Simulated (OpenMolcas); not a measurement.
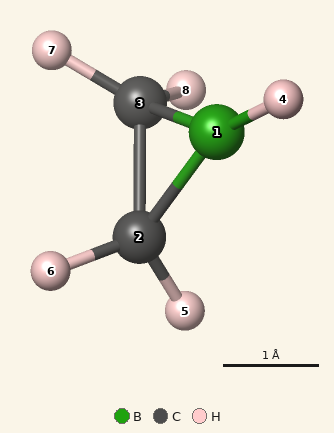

Figure 1. The structure (ball-and-stick view, seen at a tilt; atoms are numbered from 1 in the order of the input).

**Run report: C2H5B, single-point calculation**

C2H5B, SMILES B1CC1, computed with FNO-MP2/6-311++G**, RHF (OpenMolcas 26.06).

The run did not end well. The geometry comes from this level: GFN2-xTB.

**Input file**
```
&GATEWAY
  BasLib=$CurrDir
  Coord
  8
  angstrom
  B       -0.892750      -0.105250      -0.521640
  C        0.097390       0.769860       0.258700
  C        0.402940      -0.710950       0.034230
  H       -1.883530      -0.221940      -1.101570
  H        0.737340       1.485130      -0.242340
  H       -0.100500       1.082170       1.275930
  H        0.400100      -1.350640       0.907280
  H        1.239010      -0.948370      -0.610590
  Basis=6-311ppGss
  Group=NoSym
  RICD

&SEWARD

&SCF
  Iterations=2
  PrOrbitals=1 1

&MBPT2
  FNOMP2=0.4
  DoMP2
  Frozen=3
```

Run on 1 thread of Arm Neoverse V1, 24 GiB of memory available, shared host.

Launched with:
```bash
export MOLCAS_MEM=1860
pymolcas mol.inp > mol.log
```

**Log**
```
--- Start Module: gateway ---

                                              &GATEWAY

                       available to each process: 1.9 GB of memory, 1 thread

 Basis Set     1 Label: B.6-311PPGSS
 Basis set is read from library:.
 basistype.tbl is not found

 Basis Set     2 Label: C.6-311PPGSS
 Basis set is read from library:.
 basistype.tbl is not found

 Basis Set     3 Label: H.6-311PPGSS
 Basis set is read from library:.
 basistype.tbl is not found

++    Symmetry information:
      ---------------------

                    Character Table for C1

                             E
                    a        1  x, y, xy, Rz, z, xz, Ry, yz, Rx, I
--

++    Basis set information:
      ----------------------

      Basis set label: B.6-311PPGSS.........

      Electronic valence basis set:
      ------------------
      Associated Effective Charge   5.000000 au
      Associated Actual Charge      5.000000 au
      Nuclear Model: Point charge

      Shell  nPrim  nBasis  Cartesian Spherical Contaminant
         s      12       5        X
         p       6       4        X
         d       1       1                 X

      Basis set label: C.6-311PPGSS.........

      Electronic valence basis set:
      ------------------
      Associated Effective Charge   6.000000 au
      Associated Actual Charge      6.000000 au
      Nuclear Model: Point charge

      Shell  nPrim  nBasis  Cartesian Spherical Contaminant
         s      12       5        X
         p       6       4        X
         d       1       1                 X

      Basis set label: H.6-311PPGSS.........

      Electronic valence basis set:
      ------------------
      Associated Effective Charge   1.000000 au
      Associated Actual Charge      1.000000 au
      Nuclear Model: Point charge

      Shell  nPrim  nBasis  Cartesian Spherical Contaminant
         s       6       4        X
         p       1       1        X
--

++    Molecular structure info:
      -------------------------

                    ************************************************
                    **** Cartesian Coordinates / bohr, angstrom ****
                    ************************************************

     Center  Label                x              y              z                     x              y              z
        1      B1              -1.687053      -0.198894      -0.985757             -0.892750      -0.105250      -0.521640
        2      C2               0.184040       1.454825       0.488872              0.097390       0.769860       0.258700
        3      C3               0.761446      -1.343501       0.064685              0.402940      -0.710950       0.034230
        4      H4              -3.559356      -0.419406      -2.081666             -1.883530      -0.221940      -1.101570
        5      H5               1.393371       2.806489      -0.457956              0.737340       1.485130      -0.242340
        6      H6              -0.189917       2.045005       2.411158             -0.100500       1.082170       1.275930
        7      H7               0.756079      -2.552340       1.714511              0.400100      -1.350640       0.907280
        8      H8               2.341390      -1.792160      -1.153848              1.239010      -0.948370      -0.610590

                    ***************************************
                    *    InterNuclear Distances / bohr    *
                    ***************************************

               1 B1            2 C2            3 C3            4 H4            5 H5            6 H6
    1 B1       0.000000
    2 C2       2.900053        0.000000
    3 C3       2.899776        2.888591        0.000000
    4 H4       2.180633        4.912578        4.912240        0.000000
    5 H5       4.335886        2.045962        4.230236        6.129627        0.000000
    6 H6       4.337687        2.045322        4.230012        6.132854        3.364294        0.000000
    7 H7       4.335787        4.229277        2.045298        6.130526        5.817456        4.745082
    8 H8       4.335332        4.230318        2.045077        6.128955        4.746638        5.817269

               7 H7            8 H8
    7 H7       0.000000
    8 H8       3.364307        0.000000

                    *******************************************
                    *    InterNuclear Distances / angstrom    *
                    *******************************************

               1 B1            2 C2            3 C3            4 H4            5 H5            6 H6
    1 B1       0.000000
    2 C2       1.534642        0.000000
    3 C3       1.534496        1.528576        0.000000
    4 H4       1.153941        2.599624        2.599446        0.000000
    5 H5       2.294452        1.082676        2.238545        3.243659        0.000000
    6 H6       2.295405        1.082338        2.238426        3.245367        1.780308        0.000000
    7 H7       2.294400        2.238037        1.082325        3.244134        3.078465        2.510989
    8 H8       2.294159        2.238588        1.082208        3.243304        2.511813        3.078366

               7 H7            8 H8
    7 H7       0.000000
    8 H8       1.780315        0.000000

                    **************************************
                    *    Valence Bond Angles / degree    *
                    **************************************
                          Atom centers                 Phi
                      2 C2       1 B1       3 C3        59.74
                      2 C2       1 B1       4 H4       150.13
                      3 C3       1 B1       4 H4       150.13
                      1 B1       2 C2       3 C3        60.12
                      1 B1       2 C2       5 H5       121.52
                      1 B1       2 C2       6 H6       121.63
                      3 C3       2 C2       5 H5       116.99
                      3 C3       2 C2       6 H6       117.01
                      5 H5       2 C2       6 H6       110.63
                      1 B1       3 C3       2 C2        60.13
                      1 B1       3 C3       7 H7       121.55
                      1 B1       3 C3       8 H8       121.54
                      2 C2       3 C3       7 H7       116.97
                      2 C2       3 C3       8 H8       117.03
                      7 H7       3 C3       8 H8       110.67

           ***************************************************************
           *              Valence Dihedral Angles / degree               *
           ***************************************************************
                    Atom centers                       Phi1     Phi2     Theta
           3 C3       1 B1       2 C2       5 H5         59.74   121.52   105.17
           3 C3       1 B1       2 C2       6 H6         59.74   121.63  -105.14
           4 H4       1 B1       2 C2       5 H5        150.13   121.52   -74.76
           4 H4       1 B1       2 C2       6 H6        150.13   121.63    74.92
           2 C2       1 B1       3 C3       7 H7         59.74   121.55   105.14
           2 C2       1 B1       3 C3       8 H8         59.74   121.54  -105.22
           4 H4       1 B1       3 C3       7 H7        150.13   121.55   -74.93
           4 H4       1 B1       3 C3       8 H8        150.13   121.54    74.72
           3 C3       2 C2       1 B1       4 H4         60.12   150.13  -179.93
           1 B1       2 C2       3 C3       7 H7         60.12   116.97  -112.63
           1 B1       2 C2       3 C3       8 H8         60.12   117.03   112.59
           5 H5       2 C2       3 C3       7 H7        116.99   116.97   134.79
           5 H5       2 C2       3 C3       8 H8        116.99   117.03     0.01
           6 H6       2 C2       3 C3       7 H7        117.01   116.97     0.08
           6 H6       2 C2       3 C3       8 H8        117.01   117.03  -134.69
           2 C2       3 C3       1 B1       4 H4         60.13   150.13   179.93
           1 B1       3 C3       2 C2       5 H5         60.13   116.99  -112.58
           1 B1       3 C3       2 C2       6 H6         60.13   117.01   112.71
--

            Nuclear Potential Energy             61.92070446 au

--- Stop Module: gateway /rc=_RC_ALL_IS_WELL_ ---

--- Start Module: seward ---

                                              &SEWARD

                       available to each process: 1.9 GB of memory, 1 thread

               SEWARD will generate:
                  Multipole Moment integrals up to order  2
                  Kinetic Energy integrals
                  Nuclear Attraction integrals (point charge)
                  One-Electron Hamiltonian integrals
                  Velocity integrals
                  Orbital angular momentum around ( -0.1618  -0.0191  -0.0942 )
                  Velocity quadrupole around ( -0.1618  -0.0191  -0.0942 )
                  RI decomposed two-electron repulsion integrals stored Cholesky style
                   - acCD auxiliary basis
                   - CD Threshold:   1.00E-04

                   Integrals are discarded if absolute value <: 1.00E-14
                   Integral cutoff threshold is set to       <: 1.00E-16

            Nuclear Potential Energy             61.92070446 au

      Basis set specifications :
      Symmetry species         a
      Basis functions          101

--- Stop Module: seward /rc=_RC_ALL_IS_WELL_ ---

--- Start Module: scf ---

                                                &SCF

                       available to each process: 1.9 GB of memory, 1 thread

++    Input section:
      --------------

      Header of the integral files:

      Cartesian coordinates in angstrom:
      -----------------------------------------------------
      No.  Label        X            Y            Z
      -----------------------------------------------------
       1   B1        -0.89275000  -0.10525000  -0.52164000
       2   C2         0.09739000   0.76986000   0.25870000
       3   C3         0.40294000  -0.71095000   0.03423000
       4   H4        -1.88353000  -0.22194000  -1.10157000
       5   H5         0.73734000   1.48513000  -0.24234000
       6   H6        -0.10050000   1.08217000   1.27593000
       7   H7         0.40010000  -1.35064000   0.90728000
       8   H8         1.23901000  -0.94837000  -0.61059000
      -----------------------------------------------------
      Nuclear repulsion energy =   61.92070446
--

++    Orbital specifications:
      -----------------------

      Symmetry species               1
                                     a
      Frozen orbitals                0
      Occupied orbitals             11
      Secondary orbitals            90
      Deleted orbitals               0
      Total number of orbitals     101
      Number of basis functions    101
--

      Molecular charge                           0.000

++    Optimization specifications:
      ----------------------------

      SCF Algorithm: LK-RI/DF
      LK screening threshold:                     4.50E-02
      Local-Exchange (LK) algorithm.
       - the density matrix is decomposed
      The actual AO density is used
      Number of density matrices in core                 2
      Maximum number of NDDO SCF iterations              2
      Maximum number of HF SCF iterations                2
      Threshold for SCF energy change             1.00E-09
      Threshold for density matrix                1.00E-04
      Threshold for Fock matrix                   1.50E-04
      Threshold for linear dependence             1.00E-09
      Threshold at which DIIS is turned on        1.50E-01
      Maximum depth in the DIIS procedure                5
      Maximum depth in the BFGS Hessian update          30
      Threshold at which QNR/C2DIIS is turned on  7.50E-02
      Threshold for Norm(delta) (QNR/C2DIIS)      1.00E-03
      All orbitals punched on: SCFORB
--

      Input vectors read from INPORB
      Orbital file label: *Guess orbitals

++ Convergence information
                                   SCF        iterations: Energy and convergence statistics

Iter     Tot. SCF        One-elec.       Two-elec.     Energy      Max Dij or  Max Fij      DNorm      TNorm      AccCon     Time
         Energy          Energy          Energy        Change      Delta Norm                                                in Sec.
   1  -103.011326373  -257.068179429    92.136148594   0.00E+00    1.49E-01*   1.20E-01*    3.50E+00   1.08E+02   None         0.
   2  -103.260144138  -261.310473416    96.129624817  -2.49E-01*   7.92E-02*   3.88E-02*    3.69E+00   1.10E+02   EDIIS        0.

       No convergence after   1 Iterations

--

 *****************************************************************************************************************************
 *                                             SCF/KS-DFT Program, Final results                                             *
 *                                                       Final Results                                                       *
 *****************************************************************************************************************************

::    Total SCF energy                               -103.2601441381
      One-electron energy                            -261.3104734160
      Two-electron energy                              96.1296248168
      Nuclear repulsion energy                         61.9207044611
      Kinetic energy (interpolated)                   103.6876093538
      Virial theorem                                    0.9958773742
      Total spin, S(S+1)                                0.0000000000
      Total spin, S                                     0.0000000000
      Max non-diagonal density matrix element           0.0791570320
      Max non-diagonal Fock matrix element              0.0388126583

      All orbitals with orbital energies smaller than  E(LUMO)+0.5 are printed

++    Molecular orbitals:
      -------------------

      Title: SCF orbitals

      Molecular orbitals for symmetry species 1: a

          Orbital            1         2         3         4         5         6         7         8         9        10
          Energy          -11.1088  -11.1082   -7.5525   -1.0032   -0.7806   -0.6385   -0.5866   -0.5682   -0.4731   -0.3751
          Occ. No.          2.0000    2.0000    2.0000    2.0000    2.0000    2.0000    2.0000    2.0000    2.0000    2.0000

          Orbital           11        12        13        14        15        16        17        18        19        20
          Energy           -0.3458    0.0422    0.0584    0.0587    0.0685    0.0783    0.0938    0.0974    0.1030    0.1318
          Occ. No.          2.0000    0.0000    0.0000    0.0000    0.0000    0.0000    0.0000    0.0000    0.0000    0.0000

          Orbital           21        22        23        24        25        26        27        28        29        30
          Energy            0.1549    0.1723    0.1738    0.1833    0.1966    0.2109    0.2131    0.2166    0.2439    0.3208
          Occ. No.          0.0000    0.0000    0.0000    0.0000    0.0000    0.0000    0.0000    0.0000    0.0000    0.0000

          Orbital           31        32        33        34        35        36        37        38        39
          Energy            0.3297    0.3396    0.3628    0.3731    0.3846    0.4656    0.4728    0.5354    0.5409
          Occ. No.          0.0000    0.0000    0.0000    0.0000    0.0000    0.0000    0.0000    0.0000    0.0000

--

++    Molecular charges:
      ------------------

      Mulliken charges per centre and basis function type
      ---------------------------------------------------

                B1      C2      C3      H4      H5      H6      H7      H8
      1s       3.0891  3.1380  3.1379  1.0020  0.8492  0.8491  0.8491  0.8492
      2px      0.6462  1.1547  1.0977  0.0104  0.0107  0.0074  0.0065  0.0133
      2pz      0.2703  1.0678  1.0923  0.0038  0.0077  0.0154  0.0127  0.0097
      2py      0.7774  0.8815  0.9140  0.0041  0.0100  0.0055  0.0092  0.0053
      3d2+     0.0317  0.0089  0.0124  0.0000  0.0000  0.0000  0.0000  0.0000
      3d1+     0.0259  0.0059  0.0084  0.0000  0.0000  0.0000  0.0000  0.0000
      3d0      0.0103  0.0091  0.0052  0.0000  0.0000  0.0000  0.0000  0.0000
      3d1-     0.0131  0.0106  0.0125  0.0000  0.0000  0.0000  0.0000  0.0000
      3d2-     0.0272  0.0128  0.0088  0.0000  0.0000  0.0000  0.0000  0.0000
      Total    4.8913  6.2893  6.2891  1.0202  0.8776  0.8774  0.8775  0.8775

      N-E      0.1087 -0.2893 -0.2891 -0.0202  0.1224  0.1226  0.1225  0.1225

      Total electronic charge=   22.000000

      Total            charge=   -0.000000
--

++    Molecular properties:
      ---------------------

      Charge (e):
                      =   -0.0000
      Dipole Moment (debye):
      Origin of the operator (angstrom)=   -0.0856   -0.0101   -0.0499
                   X= -1.1367E-01               Y= -1.4355E-02               Z= -6.6590E-02           Total=  1.3252E-01
      Quadrupole Moment (debye*angstrom):
      Origin of the operator (angstrom)=   -0.0856   -0.0101   -0.0499
                  XX= -2.0939E+01              XY=  5.0039E-01              XZ= -1.2515E+00              YY= -2.2225E+01
                  YZ= -7.3058E-01              ZZ= -1.9318E+01
      In traceless form (debye*angstrom)
                  XX= -1.6792E-01              XY=  7.5059E-01              XZ= -1.8773E+00              YY= -2.0959E+00
                  YZ= -1.0959E+00              ZZ=  2.2638E+00
--

--- Stop Module: scf /rc=_RC_NOT_CONVERGED_ ---

.#######################.
.# Convergence problem #.
.#######################.

    Timing: Wall=1.93 User=1.64 System=0.28
```

**What the run reported**

| quantity | value |
| --- | --- |
| outcome | not converged |
| basis functions | 101 |
| wall time | 2.2 s |
| peak memory | 0.23 GiB |

Some settings of this run were drawn to be unusual or wrong (iter set to 2 (from default)). The run did not converge. Its last values are not results.
